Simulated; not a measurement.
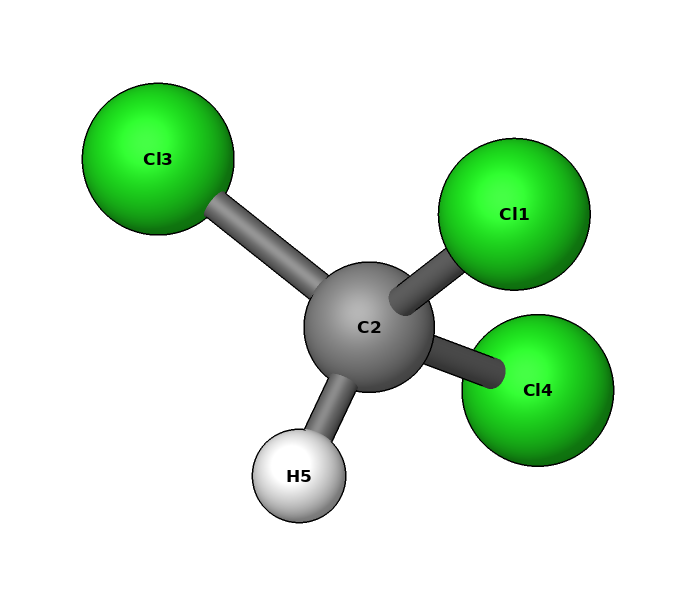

The questions are on Mulliken charges. The geometry was computed by an optimisation with PBE-D4/def2-SVP. No frequency run is at hand to confirm it as a minimum. Method: RKS PBE-D4/def2-SVP.

List the Mulliken charges.

| atom | value (e) |
| --- | --- |
| Cl1 | −0.05 |
| C2 | 0.01 |
| Cl3 | −0.05 |
| Cl4 | −0.05 |
| H5 | 0.15 |

Mulliken values depend strongly on the basis set and can even reverse the polarity of a bond.

The run behind this (5 atoms in its input) took 41 s of wall time on 2 threads of Arm Neoverse V1. The host was shared, so the time is rough. The program was a development build.
